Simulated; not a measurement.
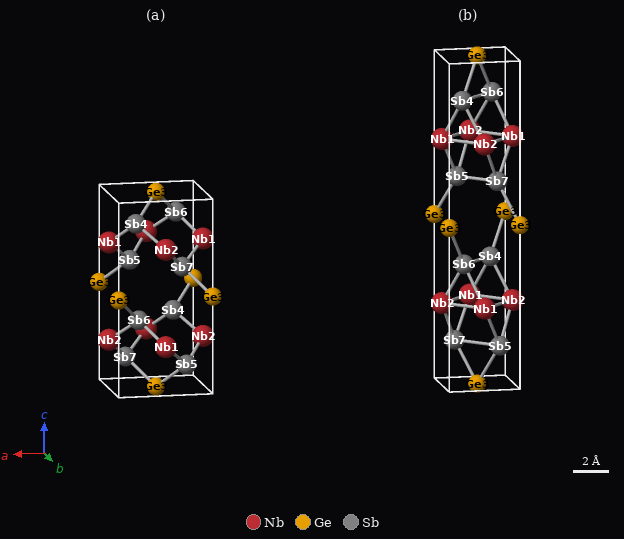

The structure of crystalline Nb2GeSb4 (built on the Cu2HgI4-121 type type) before (left) and after (right) a relaxation, at one scale.

A ball-and-stick model of the conventional cell (2 times the calculation's cell), seen from a free direction. Lengths and directions refer to the drawn axes.

All numbers below come from DFT, PBEsol, plane waves, PAW. Settings: plane-wave cutoff 420 eV; k-point mesh 6 × 6 × 6; occupations fermi dirac; smearing width 0.03 eV; no spin polarisation; cell and atoms relaxed; force threshold 0.01 eV/Å; at most 120 steps.

Question: Describe what moved and what it gained.

Answer: The run was cut off at its time limit before the relaxation converged, so the last structure is only a point on the way. The largest moves relative to the cell, 0.18 Å, are those of Sb4, Sb5, Sb6 and Sb7. Sb4 goes along [−1 −1 2]. Ge and Nb stay in place. Cell: a = b 5.634 → 4.235 Å (−24.8 %), c 11.638 → 19.628 Å (+68.7 %). Volume −4.7 %. Near-neighbour distances that change, for instance: Sb4–Sb6 4.276 → 3.164 Å, Sb4–Sb6 (another image) 3.995 → 3.000 Å, Nb1–Nb2 3.984 → 2.995 Å, Sb4–Sb6 (another image) 3.692 → 2.825 Å. New bonds form, among them: Nb1–Nb2 (3.98 → 2.99 Å). Among the angles between lasting bonds that change: Sb4–Nb1–Sb6 111.6° → 62.6°, Nb1–Sb7–Nb2 111.1° → 62.5°, Sb4–Ge3–Sb6 108.1° → 65.9°. The space group stays I-42m (No. 121). The energy falls by 724 meV per atom in 24 accepted moves (26 points after the start). Largest force component: 4 eV/Å at the start, 0.064 eV/Å at the end. Pressure: 22.27 GPa at the start and −0.13 GPa at the end. At 2 points the geometry stayed and the basis and grid were re-selected for the new cell (energy shift of 22.1 meV per atom at most each time).

Time and hardware: the PBEsol relaxation behind this (7 atoms in its input) was stopped at its time limit after 5.7 min of wall time on 4 threads of AMD EPYC 7R43 (Zen 3), with a peak memory of 0.81 GiB. Launch command: `dft run input.yaml --threads 4 --pin off --max-ram 4608MiB --backend cpu --events-out ev --progress --plain --runs-dir out`. The host was shared, and the program was a development build.
